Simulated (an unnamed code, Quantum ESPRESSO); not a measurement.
# Gate doping of Sc2CCl2 MXene, 1 layer, part 2 of 7

How rigid are the bands of Sc2CCl2 MXene, 1 layer under field-effect doping?

Quantum ESPRESSO 7.5; plane-wave DFT, PBE, GBRV ultrasoft pseudopotentials; geometry by the unnamed code with PAW datasets.

So far: Set-up; Relaxation with the unnamed code.

## Step 3: Ground state: neutral sheet, no gate

The neutral sheet is the reference for densities and bands.

Level of this step: plane-wave DFT, PBE, GBRV ultrasoft pseudopotentials (Quantum ESPRESSO 7.5).

g0.in

```
&control
  prefix = 'g0'
  outdir = './out'
  pseudo_dir = './pseudo'
  calculation = 'scf'
  tprnfor = .true.
  tefield = .true.
  dipfield = .true.
/
&system
  ibrav = 0
  nat = 5
  ntyp = 3
  ecutwfc = 40
  ecutrho = 200
  occupations = 'smearing'
  smearing = 'fd'
  degauss = 0.004
  edir = 3
  emaxpos = 0.194928
  eopreg = 0.01
  eamp = 0.0
  nbnd = 26
/
&electrons
  conv_thr = 1e-07
  mixing_beta = 0.4
  electron_maxstep = 120
  mixing_mode = 'local-TF'
/
ATOMIC_SPECIES
  Cl  35.4500  cl_pbe_v1.4.uspp.F.UPF
  Sc  44.9559  sc_pbe_v1.uspp.F.UPF
  C   12.0110  c_pbe_v1.2.uspp.F.UPF
CELL_PARAMETERS angstrom
  3.44330453668881 0.00000000000000 0.00000000000000
  -1.72165226834440 2.98198920173872 -0.00000000000000
  0.00000000000000 -0.00000000000000 28.02912625740000
ATOMIC_POSITIONS crystal
  Cl  0.333333333333 0.666666666667 0.396454155188
  Sc  0.666666666667 0.333333333333 0.456107109714
  C   -0.000000000000 -0.000000000000 0.499999990025
  Sc  0.333333333333 0.666666666667 0.543892841122
  Cl  0.666666666667 0.333333333333 0.603545903951
K_POINTS automatic
  12 12 1 0 0 0
```

Command:

```bash
$ OMP_NUM_THREADS=1 mpirun -n 4 pw.x -nk 4 -in g0.in > g0.out
```

Log:

```text
Program PWSCF v.7.5 starts
[citation notice left out]

     Parallel version (MPI & OpenMP), running on       4 processor cores
     Number of MPI processes:                 4
     Threads/MPI process:                     1

     MPI processes distributed on     1 nodes
[...]
Current dimensions of program PWSCF are:
     Max number of different atomic species (ntypx) = 10
     Max number of k-points (npk) =  40000
     Max angular momentum in pseudopotentials (lmaxx) =  4
     Presently no symmetry can be used with electric field

     K-points division:     npool     =       4
     Subspace diagonalization in iterative solution of the eigenvalue problem:
     a serial algorithm will be used

     G-vector sticks info
     --------------------
     sticks:   dense  smooth     PW     G-vecs:    dense   smooth      PW
     Sum         583     463    151                92969    66243   12717

     Using Slab Decomposition

     bravais-lattice index     =            0
     lattice parameter (alat)  =       6.5069  a.u.
     unit-cell volume          =    1942.1719 (a.u.)^3
     number of atoms/cell      =            5
     number of atomic types    =            3
     number of electrons       =        40.00
     number of Kohn-Sham states=           26
     kinetic-energy cutoff     =      40.0000  Ry
     charge density cutoff     =     200.0000  Ry
     scf convergence threshold =      1.0E-07
     mixing beta               =       0.4000
     number of iterations used =            8  local-TF  mixing
     Exchange-correlation= SLA  PW   PBE  PBE
                           (   1   4   3   4   0   0   0)

     celldm(1)=   6.506903  celldm(2)=   0.000000  celldm(3)=   0.000000
     celldm(4)=   0.000000  celldm(5)=   0.000000  celldm(6)=   0.000000

     crystal axes: (cart. coord. in units of alat)
               a(1) = (   1.000000   0.000000   0.000000 )
               a(2) = (  -0.500000   0.866025  -0.000000 )
               a(3) = (   0.000000  -0.000000   8.140182 )

     reciprocal axes: (cart. coord. in units 2 pi/alat)
               b(1) = (  1.000000  0.577350  0.000000 )
               b(2) = ( -0.000000  1.154701  0.000000 )
               b(3) = ( -0.000000  0.000000  0.122847 )

     PseudoPot. # 1 for Cl read from file:
     ./pseudo/cl_pbe_v1.4.uspp.F.UPF
     Pseudo is Ultrasoft + core correction, Zval =  7.0
     Generated by new atomic code, or converted to UPF format
     Using radial grid of  909 points,  6 beta functions with:
                l(1) =   0
                l(2) =   0
                l(3) =   1
                l(4) =   1
                l(5) =   2
                l(6) =   2
     Q(r) pseudized with  8 coefficients,  rinner =    1.300   1.300   1.300
                                                       1.300   1.300

     PseudoPot. # 2 for Sc read from file:
     ./pseudo/sc_pbe_v1.uspp.F.UPF
     Pseudo is Ultrasoft + core correction, Zval = 11.0
     Generated by new atomic code, or converted to UPF format
     Using radial grid of  849 points,  6 beta functions with:
                l(1) =   0
                l(2) =   0
                l(3) =   1
                l(4) =   1
                l(5) =   2
                l(6) =   2
     Q(r) pseudized with  6 coefficients,  rinner =    1.200   1.200   1.200
                                                       1.200   1.200

     PseudoPot. # 3 for C  read from file:
     ./pseudo/c_pbe_v1.2.uspp.F.UPF
     Pseudo is Ultrasoft + core correction, Zval =  4.0
     Generated by new atomic code, or converted to UPF format
     Using radial grid of  721 points,  4 beta functions with:
                l(1) =   0
                l(2) =   0
                l(3) =   1
                l(4) =   1
     Q(r) pseudized with  8 coefficients,  rinner =    1.100   1.100   1.100

     atomic species   valence    mass     pseudopotential
     Cl                7.00    35.45000     Cl( 1.00)
     Sc               11.00    44.95590     Sc( 1.00)
     C                 4.00    12.01100     C ( 1.00)

     No symmetry found

   Cartesian axes

     site n.     atom                  positions (alat units)
         1        Cl     tau(   1) = (  -0.0000000   0.5773503   3.2272091  )
         2        Sc     tau(   2) = (   0.5000000   0.2886751   3.7127950  )
         3        C      tau(   3) = (   0.0000000  -0.0000000   4.0700910  )
         4        Sc     tau(   4) = (  -0.0000000   0.5773503   4.4273868  )
         5        Cl     tau(   5) = (   0.5000000   0.2886751   4.9129736  )

     number of k points=    74  Fermi-Dirac smearing, width (Ry)=  0.0040
                       cart. coord. in units 2pi/alat
        k(    1) = (   0.0000000   0.0000000   0.0000000), wk =   0.0138889
        k(    2) = (   0.0000000   0.0962250   0.0000000), wk =   0.0277778
        k(    3) = (   0.0000000   0.1924501   0.0000000), wk =   0.0277778
        k(    4) = (   0.0000000   0.2886751   0.0000000), wk =   0.0277778
        k(    5) = (   0.0000000   0.3849002   0.0000000), wk =   0.0277778
        k(    6) = (   0.0000000   0.4811252   0.0000000), wk =   0.0277778
        k(    7) = (   0.0000000  -0.5773503   0.0000000), wk =   0.0138889
        k(    8) = (   0.0833333   0.0481125   0.0000000), wk =   0.0277778
        k(    9) = (   0.0833333   0.1443376   0.0000000), wk =   0.0277778
        k(   10) = (   0.0833333   0.2405626   0.0000000), wk =   0.0277778
[...]
k(   74) = (  -0.5000000  -0.8660254   0.0000000), wk =   0.0138889

     Dense  grid:    92969 G-vectors     FFT dimensions: (  30,  30, 240)

     Smooth grid:    66243 G-vectors     FFT dimensions: (  27,  27, 216)

     Check: negative core charge=   -0.000001

     Initial potential from superposition of free atoms

     starting charge      39.9951, renormalised to      40.0000

     negative rho (up, down):  3.106E-02 0.000E+00

     Adding external electric field

     Computed dipole along edir(3) :
        Dipole                0.0000 Ry au,          0.0000 Debye
        Dipole field          0.0000 Ry au,

        Potential amp.       -0.0000 Ry
        Total length         52.4377 bohr

     Starting wfcs are   38 randomized atomic wfcs

     Self-consistent Calculation

     iteration #  1     ecut=    40.00 Ry     beta= 0.40
[...]
estimated scf accuracy    <       0.00188141 Ry

     iteration # 13     ecut=    40.00 Ry     beta= 0.40
[...]
negative rho (up, down):  2.990E-02 0.000E+00

[...]
Dipole               -0.1514 Ry au,         -0.3848 Debye
[...]
total energy              =    -267.29441123 Ry
     estimated scf accuracy    <       0.00178355 Ry

     iteration # 14     ecut=    40.00 Ry     beta= 0.40
[...]
negative rho (up, down):  3.366E-02 0.000E+00

[...]
Dipole               -0.0514 Ry au,         -0.1306 Debye
[...]
total energy              =    -267.29392962 Ry
     estimated scf accuracy    <       0.00113920 Ry

[...]
iteration # 17     ecut=    40.00 Ry     beta= 0.40
[...]
negative rho (up, down):  3.239E-02 0.000E+00

[...]
Dipole               -0.0146 Ry au,         -0.0372 Debye
[...]
total energy              =    -267.29404184 Ry
     estimated scf accuracy    <       0.00010439 Ry

     iteration # 18     ecut=    40.00 Ry     beta= 0.40
[...]
negative rho (up, down):  3.191E-02 0.000E+00

[...]
Dipole               -0.0057 Ry au,         -0.0144 Debye
[...]
total energy              =    -267.29403549 Ry
     estimated scf accuracy    <       0.00008411 Ry

     iteration # 19     ecut=    40.00 Ry     beta= 0.40
[...]
negative rho (up, down):  3.146E-02 0.000E+00

[...]
Dipole               -0.0036 Ry au,         -0.0091 Debye
[...]
total energy              =    -267.29404717 Ry
     estimated scf accuracy    <       0.00001817 Ry

     iteration # 20     ecut=    40.00 Ry     beta= 0.40
[...]
negative rho (up, down):  3.102E-02 0.000E+00

[...]
Dipole               -0.0004 Ry au,         -0.0009 Debye
[...]
total energy              =    -267.29404330 Ry
     estimated scf accuracy    <       0.00001851 Ry

     iteration # 21     ecut=    40.00 Ry     beta= 0.40
[...]
negative rho (up, down):  3.101E-02 0.000E+00

[...]
Dipole               -0.0002 Ry au,         -0.0006 Debye
[...]
total energy              =    -267.29404473 Ry
     estimated scf accuracy    <       0.00000144 Ry

     iteration # 22     ecut=    40.00 Ry     beta= 0.40
[...]
negative rho (up, down):  3.103E-02 0.000E+00

[...]
Dipole                0.0001 Ry au,          0.0002 Debye
[...]
total energy              =    -267.29404483 Ry
     estimated scf accuracy    <       0.00000094 Ry

     iteration # 23     ecut=    40.00 Ry     beta= 0.40
[...]
negative rho (up, down):  3.103E-02 0.000E+00

[...]
Dipole                0.0005 Ry au,          0.0012 Debye
[...]
total energy              =    -267.29404488 Ry
     estimated scf accuracy    <       0.00000106 Ry

     iteration # 24     ecut=    40.00 Ry     beta= 0.40
[...]
negative rho (up, down):  3.104E-02 0.000E+00

[...]
Dipole                0.0002 Ry au,          0.0004 Debye
[...]
End of self-consistent calculation

          k = 0.0000 0.0000 0.0000 (  8447 PWs)   bands (ev):

   -50.2098 -50.1647 -29.0043 -28.7443 -28.7398 -28.7398 -28.6980 -28.6980
   -17.2376 -17.2082 -10.5413  -6.2895  -5.4163  -4.2073  -4.2073  -4.0343
    -4.0343  -2.6694  -1.7800  -1.7800   0.6960   0.6960   0.9812   2.0567
     2.0576   2.2501

          k = 0.0000 0.0962 0.0000 (  8379 PWs)   bands (ev):

   -50.2076 -50.1639 -28.9986 -28.7745 -28.7452 -28.7261 -28.7111 -28.6992
   -17.2018 -17.1754 -10.4880  -6.2152  -5.4633  -4.3212  -4.2848  -4.2250
    -4.0737  -2.6271  -2.0072  -1.8364   0.5729   0.8076   1.0448   1.9818
     2.0891   2.1102

          k = 0.0000 0.1925 0.0000 (  8341 PWs)   bands (ev):

   -50.2015 -50.1617 -28.9837 -28.8239 -28.7593 -28.7491 -28.7186 -28.7032
   -17.1031 -17.0840 -10.3395  -6.0145  -5.5638  -4.8643  -4.6848  -4.2823
    -4.1805  -2.5850  -2.4437  -1.9475   0.2194   1.0964   1.2296   1.9489
     2.0997   2.1623

          k = 0.0000 0.2887 0.0000 (  8325 PWs)   bands (ev):

   -50.1927 -50.1591 -28.9677 -28.8831 -28.7911 -28.7773 -28.7208 -28.7100
   -16.9653 -16.9549 -10.1279  -5.7605  -5.6522  -5.5220  -5.2363  -4.3782
    -4.3233  -2.8649  -2.5440  -2.0290  -0.2020   1.4798   1.4853   2.0812
     2.1555   2.2813

          k = 0.0000 0.3849 0.0000 (  8300 PWs)   bands (ev):

   -50.1832 -50.1572 -28.9693 -28.9340 -28.8167 -28.7945 -28.7287 -28.7175
   -16.8238 -16.8203  -9.9001  -6.1186  -5.9746  -5.5901  -5.4246  -4.4931
    -4.4572  -3.1923  -2.5217  -2.0604  -0.5630   1.8285   1.9013   2.1415
     2.4161   2.4459

          k = 0.0000 0.4811 0.0000 (  8250 PWs)   bands (ev):

   -50.1753 -50.1568 -28.9969 -28.9577 -28.8159 -28.8067 -28.7401 -28.7233
   -16.7183 -16.7170  -9.7141  -6.5583  -6.3814  -5.4877  -5.3022  -4.5893
    -4.5457  -3.4590  -2.4669  -2.0640  -0.8016   2.0507   2.2528   2.3923
     2.5950   2.7504

[...]
the Fermi energy is    -1.3293 ev

!    total energy              =    -267.29404504 Ry
     estimated scf accuracy    <       0.00000005 Ry
     smearing contrib. (-TS)   =      -0.00000139 Ry
     internal energy E=F+TS    =    -267.29404365 Ry

     The total energy is F=E-TS. E is the sum of the following terms:
     one-electron contribution =   -2813.09155208 Ry
     hartree contribution      =    1406.70125851 Ry
     xc contribution           =     -49.31661812 Ry
     ewald contribution        =    1188.41286804 Ry
     electric field correction =       0.00000000 Ry

     convergence has been achieved in  24 iterations

     negative rho (up, down):  3.104E-02 0.000E+00

     Forces acting on atoms (cartesian axes, Ry/au):

     atom    1 type  1   force =    -0.00000040    0.00000027    0.00009866
     atom    2 type  2   force =     0.00000007   -0.00000037   -0.00008558
     atom    3 type  3   force =     0.00000017   -0.00000019   -0.00003611
     atom    4 type  2   force =     0.00000003   -0.00000014    0.00011369
     atom    5 type  1   force =     0.00000013    0.00000043   -0.00009066

     Total force =     0.000199     Total SCF correction =     0.000544
     SCF correction compared to forces is large: reduce conv_thr to get better values

[...]
=------------------------------------------------------------------------------=
   JOB DONE.
=------------------------------------------------------------------------------=
```

Hardware: 4 MPI ranks of Arm Neoverse V2, shared host.

Numbers from this step:

```
free energy                          : -3636.7208 eV
Fermi energy                         : -1.329 eV
dipole along the normal              : 8.33e-5 e·Å
valence top, on the run's zero       : -1.780 eV
conduction bottom, on the run's zero : -0.8855 eV
gap by band count                    : 0.8945 eV
```

The run needed 24 iterations to bring the estimated error under 1e-07 Ry.

## Step 4: Valence density

plot_num = 0 writes the valence density.

g0.rho.in

```
&inputpp
  prefix = 'g0'
  outdir = './out'
  filplot = 'g0.rho.dat'
  plot_num = 0
/
```

Command:

```bash
$ OMP_NUM_THREADS=1 mpirun -n 4 pp.x -in g0.rho.in > g0.rho.out
```

Log:

```text
[banner, memory and clock lines left out]
Program POST-PROC v.7.5 starts

          URL

     ./out/g0.save/

     IMPORTANT: XC functional enforced from input :
     Exchange-correlation= PBE
                           (   1   4   3   4   0   0   0)
     Any further DFT definition will be discarded
     Please, verify this is what you really want

     Check: negative core charge=   -0.000001

     negative rho (up, down):  3.104E-02 0.000E+00

     Adding external electric field

     Computed dipole along edir(3) :
        Dipole                0.0002 Ry au,          0.0004 Debye
        Dipole field          0.0000 Ry au,

        Potential amp.       -0.0001 Ry
        Total length         52.4377 bohr

     Calling punch_plot, plot_num =   0
     Writing data to file  g0.rho.dat
     Message from routine chdens:
     namelist plot not found or invalid, exiting
```

Read from the output:

| Item | Value |
| --- | --- |
| electrons by integration | 40.00 e |

The valence density, planar mean oscillates, so the rows of the table below give means over windows of 1.52 Å about each position, cut where the curve ends. Its maxima inside the range that stand out by 2 % of the span (Å: e/Å³): 11.3: 0.482, 12.8: 0.908, 15.2: 0.908, 16.7: 0.482. Its minima: 12.0: 0.297, 14.4: 0.417, 16.0: 0.297.

Mean over planes. Table of valence density, planar mean by z; means over each step:

```csv
z (Å),"valence density, planar mean (e/Å³)"
6.84,3.9e-6
8.36,6.0e-4
9.88,0.0953
11.40,0.411
12.92,0.681
14.44,0.550
15.96,0.532
17.48,0.287
19.00,0.00606
20.52,3.5e-5
```

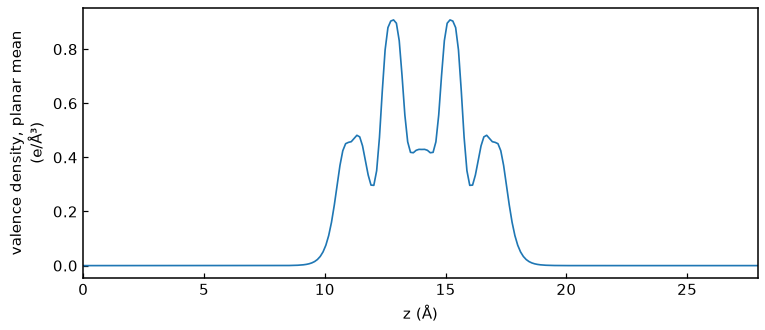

Valence density, planar mean against z.

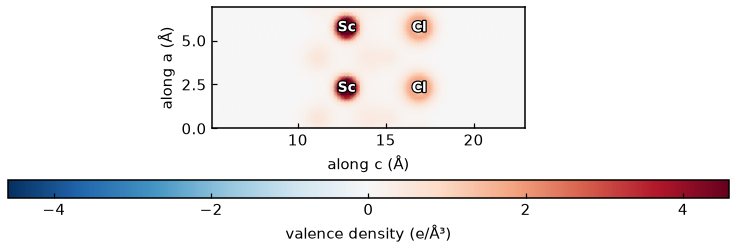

Valence density in the ca plane at fractional y = 0.333, with atoms of Sc and Cl within 0.2 Å of it. It is the smooth field of the valence electrons, not physical close to the nuclei. The far vacuum is left out of the map.

## Step 5: Potential by pp.x

The neutral sheet's potential is written as the reference.

g0.pot.in

```
&inputpp
  prefix = 'g0'
  outdir = './out'
  filplot = 'g0.pot.dat'
  plot_num = 11
/
```

Command:

```bash
$ OMP_NUM_THREADS=1 mpirun -n 4 pp.x -in g0.pot.in > g0.pot.out
```

(Part 2 of 7 ends here.)

[Logs are printed without paths, hosts, clocks, repeated set-up lines and the standing remarks that a program may print on its own settings, such as how far it seeks lower states.]

[Hosts, paths, dates, database ids (printed as entryN), source tags and the programs' standing remarks are cut or masked in the printed files.]

[Maps of the electrostatic potential energy from the unnamed code leave out the sawtooth potential of an applied field or a dipole correction, so their vacuum need not be flat; planar profiles and work functions include it.]
